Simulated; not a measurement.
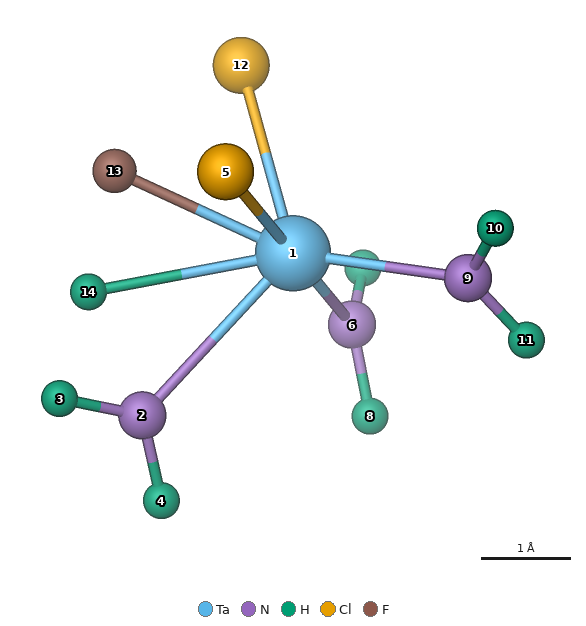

**Figure 1.** The starting structure (ball-and-stick view, seen at a tilt; atoms are numbered from 1 in the order of the input). Sticks mark near contacts. Bond lengths as drawn: Cl–Ta 2.47 Å, F–Ta 2.23 Å, H–N 1.06 Å, H–Ta 2.36 Å and N–Ta 2.16 to 2.51 Å.

Geometry relaxation, with input and output: TaN3H7Cl2F (part 1 of 2)

System: TaN3H7Cl2F.
Method: RKS PBE/def2-SVP.

The input holds or restrains some coordinates. It belongs to a series of runs on one base structure; here: pulled along the bonds that form and break, towards end B. Figures and captions count atoms from 1; the log counts them from 0 in places.

The input
```yaml
crystal:
  periodic: [false, false, false]
  atoms:
    - { symbol: Ta, position_ang: [0.0, 0.0, 0.0] }
    - { symbol: "N", position_ang: [2.51, 0.0, 0.0] }
    - { symbol: H, position_ang: [3.04, -0.5118, 0.762] }
    - { symbol: H, position_ang: [3.04, 0.5118, -0.762] }
    - { symbol: Cl, position_ang: [0.0, 0.0, 2.47] }
    - { symbol: "N", position_ang: [0.0, 0.0, -2.16] }
    - { symbol: H, position_ang: [-0.6116, -0.6845, -2.69] }
    - { symbol: H, position_ang: [0.6116, 0.6845, -2.69] }
    - { symbol: "N", position_ang: [-1.08, 1.8706, 0.0] }
    - { symbol: H, position_ang: [-1.6414, 2.1584, 0.8518] }
    - { symbol: H, position_ang: [-1.0486, 2.5007, -0.8518] }
    - { symbol: Cl, position_ang: [-1.235, -2.139, 0.0] }
    - { symbol: F, position_ang: [0.7032, -1.7912, 1.127] }
    - { symbol: H, position_ang: [1.9054, -1.1844, 0.7452] }
basis:
  gaussian: { orbitals: def2-SVP }
hamiltonian:
  xc: pbe
relax:
  f_tol: 0.15
  max_steps: 25
  restrain:
    - { distance: [0, 12], at: 1.93, k: 30.0 }
    - { distance: [13, 1], at: 1.06, k: 30.0 }
    - { distance: [0, 1], at: 3.36, k: 30.0 }
    - { distance: [13, 12], at: 2.12, k: 30.0 }
```

Launched with:
```bash
dft run input.yaml --threads 4 --pin off --max-ram 5120MiB --backend cpu --events-out ev --progress --plain --runs-dir out
```

The program's output
```
The last accepted step is kept in [file] (removed where the run ends without a failure and the disk answers)
Engine: dft, aarch64-unknown-linux-gnu
Functional definition: PBE
  parameter kappa = 0.804
  parameter beta = 0.06672455060314922
  exchange = pbe_x(kappa = kappa, mu = beta*pi^2/3)
  correlation = pbe_c(beta = beta)
1764 factors; their error is unknown
mean field evaluation 1: about -33841.1785 eV, gradient 1.1e2 eV
mean field evaluation 2: about -33502.2991 eV, gradient 3.2e2 eV
mean field evaluation 4: about -33861.4429 eV, gradient 5.5e1 eV
mean field evaluation 8: about -33868.3121 eV, gradient 2.3e0 eV
mean field evaluation 16: about -33868.2294 eV, gradient 7.3e-2 eV
mean field -33868.22945341 eV, -1244.6344757022 hartree, gradient 5.9e-5 eV, S^2 0.000000; 0 other end points of the search recorded, 0 dependent functions left out
the calculation of the forces begins
reference -33868.22952146 eV, -1244.6344782031 hartree; 42, 42 occupied and 117, 117 virtual orbitals, 1764 factors
relax step   1: F+E_penalty+E_count = -33868.22945341 eV  Δ(F+E_penalty+E_count) = +0.000e0 eV  max|allowed force component| = 5.830e0 eV/Å  E_restraint = 23.20385413 eV  max|allowed force component, restraints' pulls added| = 2.287e1 eV/Å  Δτ_max = 0.0000 Å  (38 SCF iters, accepted)
  distance Ta 0 - F 12 = 2.2300 Å
  distance H 13 - N 1 = 1.5244 Å
  distance Ta 0 - N 1 = 2.5100 Å
  distance H 13 - F 12 = 1.3997 Å
these checks for a lower state are left out or cut short: starts, cluster_reference, orbital_swaps, neighbouring_geometries, increment
1764 factors; their error is unknown
mean field evaluation 32: about -33868.0350 eV, gradient 1.2e-4 eV
mean field -33868.03497702 eV, -1244.6273288270 hartree, gradient 2.0e-5 eV, S^2 0.000000; 0 other end points of the search recorded, 0 dependent functions left out
[... from here on the field's lines of each further geometry are left out, up to the last ...]
relax step   2: F+E_penalty+E_count = -33868.03497702 eV  Δ(F+E_penalty+E_count) = +1.945e-1 eV  max|allowed force component| = 4.536e0 eV/Å  E_restraint = 10.35102964 eV  max|allowed force component, restraints' pulls added| = 1.439e1 eV/Å  Δτ_max = 0.1926 Å  (46 SCF iters, accepted)
relax step   3: F+E_penalty+E_count = -33868.58016726 eV  Δ(F+E_penalty+E_count) = -5.452e-1 eV  max|allowed force component| = 4.305e0 eV/Å  E_restraint = 3.37983590 eV  max|allowed force component, restraints' pulls added| = 6.917e0 eV/Å  Δτ_max = 0.1948 Å  (46 SCF iters, accepted)
relax step   4: F+E_penalty+E_count = -33870.46751539 eV  Δ(F+E_penalty+E_count) = -1.887e0 eV  max|allowed force component| = 3.706e0 eV/Å  E_restraint = 0.56472442 eV  max|allowed force component, restraints' pulls added| = 3.950e0 eV/Å  Δτ_max = 0.1948 Å  (40 SCF iters, accepted)
relax step   5: F+E_penalty+E_count = -33872.06957863 eV  Δ(F+E_penalty+E_count) = -1.602e0 eV  max|allowed force component| = 2.412e0 eV/Å  E_restraint = 0.08172861 eV  max|allowed force component, restraints' pulls added| = 2.082e0 eV/Å  Δτ_max = 0.1974 Å  (39 SCF iters, accepted)
relax step   6: F+E_penalty+E_count = -33873.19066289 eV  Δ(F+E_penalty+E_count) = -1.121e0 eV  max|allowed force component| = 2.607e0 eV/Å  E_restraint = 0.01737923 eV  max|allowed force component, restraints' pulls added| = 1.758e0 eV/Å  Δτ_max = 0.1949 Å  (40 SCF iters, accepted)
relax step   7: F+E_penalty+E_count = -33873.85016540 eV  Δ(F+E_penalty+E_count) = -6.595e-1 eV  max|allowed force component| = 2.038e0 eV/Å  E_restraint = 0.02068180 eV  max|allowed force component, restraints' pulls added| = 1.525e0 eV/Å  Δτ_max = 0.1950 Å  (38 SCF iters, accepted)
relax step   8: F+E_penalty+E_count = -33874.22073576 eV  Δ(F+E_penalty+E_count) = -3.706e-1 eV  max|allowed force component| = 9.176e-1 eV/Å  E_restraint = 0.01727648 eV  max|allowed force component, restraints' pulls added| = 8.397e-1 eV/Å  Δτ_max = 0.1950 Å  (39 SCF iters, accepted)
relax step   9: F+E_penalty+E_count = -33874.40889269 eV  Δ(F+E_penalty+E_count) = -1.882e-1 eV  max|allowed force component| = 5.502e-1 eV/Å  E_restraint = 0.00751029 eV  max|allowed force component, restraints' pulls added| = 5.054e-1 eV/Å  Δτ_max = 0.1950 Å  (38 SCF iters, accepted)
relax step  10: F+E_penalty+E_count = -33874.51017409 eV  Δ(F+E_penalty+E_count) = -1.013e-1 eV  max|allowed force component| = 6.438e-1 eV/Å  E_restraint = 0.00612693 eV  max|allowed force component, restraints' pulls added| = 5.797e-1 eV/Å  Δτ_max = 0.2000 Å  (38 SCF iters, accepted)
relax step  11: F+E_penalty+E_count = -33874.55643616 eV  Δ(F+E_penalty+E_count) = -4.626e-2 eV  max|allowed force component| = 8.782e-1 eV/Å  E_restraint = 0.00515534 eV  max|allowed force component, restraints' pulls added| = 8.782e-1 eV/Å  Δτ_max = 0.1940 Å  (38 SCF iters, accepted)
relax step  12: F+E_penalty+E_count = -33874.62064022 eV  Δ(F+E_penalty+E_count) = -6.420e-2 eV  max|allowed force component| = 5.912e-1 eV/Å  E_restraint = 0.00638219 eV  max|allowed force component, restraints' pulls added| = 3.362e-1 eV/Å  Δτ_max = 0.1997 Å  (38 SCF iters, accepted)
relax step  13: F+E_penalty+E_count = -33874.64993002 eV  Δ(F+E_penalty+E_count) = -2.929e-2 eV  max|allowed force component| = 5.027e-1 eV/Å  E_restraint = 0.00771110 eV  max|allowed force component, restraints' pulls added| = 4.097e-1 eV/Å  Δτ_max = 0.1999 Å  (38 SCF iters, accepted)
relax step  14: F+E_penalty+E_count = -33874.66111281 eV  Δ(F+E_penalty+E_count) = -1.118e-2 eV  max|allowed force component| = 5.142e-1 eV/Å  E_restraint = 0.00680024 eV  max|allowed force component, restraints' pulls added| = 1.956e-1 eV/Å  Δτ_max = 0.1005 Å  (32 SCF iters, accepted)
the calculation of the forces begins
reference -33874.66534479 eV, -1244.8709903480 hartree; 42, 42 occupied and 117, 117 virtual orbitals, 1764 factors
relax step  15: F+E_penalty+E_count = -33874.66527523 eV  Δ(F+E_penalty+E_count) = -4.162e-3 eV  max|allowed force component| = 5.561e-1 eV/Å  E_restraint = 0.00724184 eV  max|allowed force component, restraints' pulls added| = 1.082e-1 eV/Å  Δτ_max = 0.0700 Å  (33 SCF iters, accepted)
  distance Ta 0 - F 12 = 1.9354 Å
  distance H 13 - N 1 = 1.0440 Å
  distance Ta 0 - N 1 = 3.3483 Å
  distance H 13 - F 12 = 2.1277 Å
1764 factors; their error is unknown
mean field evaluation 160: about -33874.6653 eV, gradient 1.2e-4 eV
```

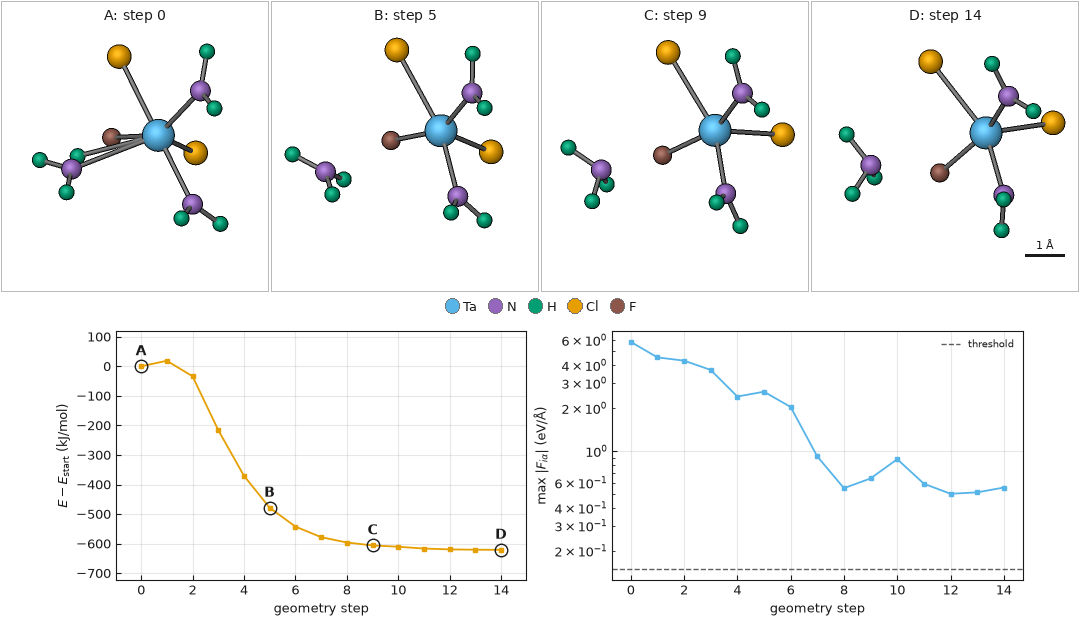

**Figure 2.** Frames of the restrained relaxation (ball-and-stick view, seen at a tilt) above the curves, on which the letters mark them (the first geometry is step 0 here and step 1 in the log).

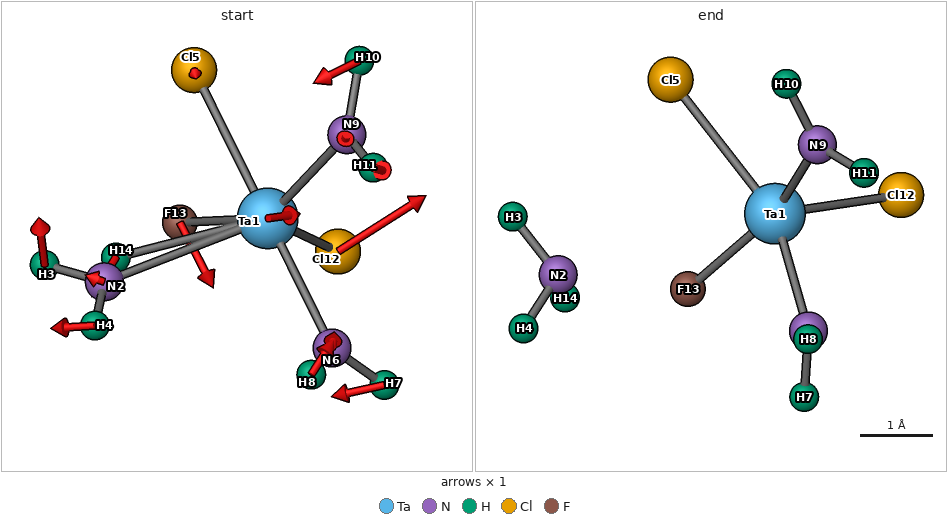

**Figure 3.** Before (left) and after (right) the restrained relaxation, at one scale (ball-and-stick view, seen at a tilt). The red arrows give the displacements, at true length. The largest move after the best rigid fit is that of Cl12, 1.49 Å. Largest moves by element: Cl 1.49 Å, F 1.08 Å, H 0.95 Å, Ta 0.69 Å, N 0.35 Å. Among the contacts that change: Ta1–N2 2.510 → 3.348 Å, Ta1–H14 2.364 → 3.156 Å, N2–H14 1.524 → 1.044 Å, Ta1–F13 2.230 → 1.935 Å. New bonds form: N2–H14 (1.52 → 1.04 Å). Bonds break: Ta1–N2 (2.51 → 3.35 Å). Among the angles that change: Cl12–Ta1–F13 57.5° → 100.3°, Cl5–Ta1–N6 180.0° → 147.4°, N6–Ta1–F13 120.4° → 89.4°. Over 14 geometry steps the energy falls by 621.0 kJ/mol. Largest force component: 5.8 eV/Å at the start, 0.56 eV/Å at the end. (Atoms are counted from 1 in the order of the input.)

```
mean field -33874.66527523 eV, -1244.8709877921 hartree, gradient 1.7e-5 eV, S^2 0.000000; 1 other end points of the search recorded, 0 dependent functions left out
the calculation of the forces begins
reference -33874.66534479 eV, -1244.8709903480 hartree; 42, 42 occupied and 117, 117 virtual orbitals, 1764 factors
Total energy: -33874.66534479 eV, -1244.8709903480 hartree
Atom 0 at    -0.563720    -0.398646     0.049557 Å, force     0.349384     0.079544     0.055598 eV/Å
Atom 1 at     2.747909     0.081267     0.167395 Å, force    -0.466653    -0.531469    -0.016888 eV/Å
Atom 2 at     3.035461     0.360473     1.113526 Å, force     0.017187     0.002975     0.013611 eV/Å
Atom 3 at     3.566800     0.189895    -0.444127 Å, force    -0.006167     0.005900     0.008037 eV/Å
Atom 4 at     0.050218     0.077173     2.299672 Å, force     0.003453    -0.018278    -0.000123 eV/Å
Atom 5 at    -0.178780    -0.137325    -1.879931 Å, force     0.000227     0.066601    -0.038804 eV/Å
Atom 6 at     0.088207    -0.945458    -2.457950 Å, force     0.012197     0.007257    -0.002688 eV/Å
Atom 7 at     0.104808     0.733349    -2.342250 Å, force    -0.030103    -0.074594     0.016974 eV/Å
Atom 8 at    -1.047558     1.543811     0.008344 Å, force     0.001167     0.038178    -0.020139 eV/Å
Atom 9 at    -0.863415     2.216507     0.759250 Å, force    -0.000303    -0.010807     0.011677 eV/Å
Atom 10 at    -1.340248     2.045905    -0.838733 Å, force     0.001540    -0.001212    -0.003425 eV/Å
Atom 11 at    -2.597475    -1.505768     0.079255 Å, force     0.002308     0.002845    -0.023859 eV/Å
Atom 12 at     0.650658    -1.905543     0.067257 Å, force    -0.119042    -0.123057     0.014126 eV/Å
Atom 13 at     2.540736    -0.940541     0.220936 Å, force     0.234806     0.556115    -0.014097 eV/Å
Dipole moment:     0.524803     0.500779    -0.644807 e Å
```

Trajectory as extended XYZ (Å, eV, eV/Å), 15 frames, from step=1 to step=15
```
14
Properties=species:S:1:pos:R:3:forces:R:3 step=1 energy=-33868.22945
Ta    0.0000    0.0000    0.0000   -0.2104  -0.5920  -0.3402
N     2.5100    0.0000    0.0000   -2.9095  -0.8527   1.4664
H     3.0400   -0.5118    0.7620    0.9249   1.9557  -0.5891
H     3.0400    0.5118   -0.7620   -0.3159  -1.5647   0.8717
Cl    0.0000    0.0000    2.4700   -0.9179   2.5019   0.1122
N     0.0000    0.0000   -2.1600    0.3848   0.1878   2.2373
H    -0.6116   -0.6845   -2.6900    1.0217   1.0896   0.2637
H     0.6116    0.6845   -2.6900   -1.0336  -1.1154   0.0579
N    -1.0800    1.8706    0.0000    1.2173  -2.1355   0.1375
H    -1.6414    2.1584    0.8518    0.8598   0.1171  -1.2368
H    -1.0486    2.5007   -0.8518   -0.5719  -0.7080   1.3037
Cl   -1.2350   -2.1390    0.0000   -1.9801   1.5603  -1.6947
F     0.7032   -1.7912    1.1270    5.8302   0.5044  -1.5546
H     1.9054   -1.1844    0.7452   -2.2994  -0.9486  -1.0350
14
Properties=species:S:1:pos:R:3:forces:R:3 step=2 energy=-33868.03498
Ta   -0.1763   -0.0697    0.0341    1.3800  -0.5705  -0.3968
N     2.6143   -0.0550    0.0322   -4.2140  -0.8713   0.8746
H     3.0833   -0.5054    0.7835    3.2700   1.5141   1.4998
H     3.0485    0.4925   -0.7535   -0.1845  -1.7725   0.7486
Cl   -0.0138    0.0318    2.4737   -0.9077   2.4447   0.1723
N     0.0015   -0.0001   -2.1338    0.1295   0.1543   2.1751
H    -0.6001   -0.6724   -2.6851    0.9640   0.8978   0.3011
H     0.6009    0.6730   -2.6860   -0.9017  -0.9958   0.2506
N    -1.0704    1.8496    0.0021    0.3622  -1.7869   0.2468
H    -1.6313    2.1588    0.8398    0.7735   0.1836  -0.9970
H    -1.0537    2.4901   -0.8382   -0.4612  -0.7317   1.1371
Cl   -1.2706   -2.1291   -0.0232   -3.0670   0.7019  -1.8685
F     0.6296   -1.7768    1.1038    4.5356   0.3782  -1.1340
H     2.0318   -1.0723    0.6528   -1.6786   0.4541  -3.0096
```

Timing: the PBE/def2-SVP relaxation behind this (14 atoms in its input) took 45 s (wall time) on 4 threads of Arm Neoverse V1, with a peak memory of 0.26 GiB. The host was shared, so the time is rough. The program was a development build.
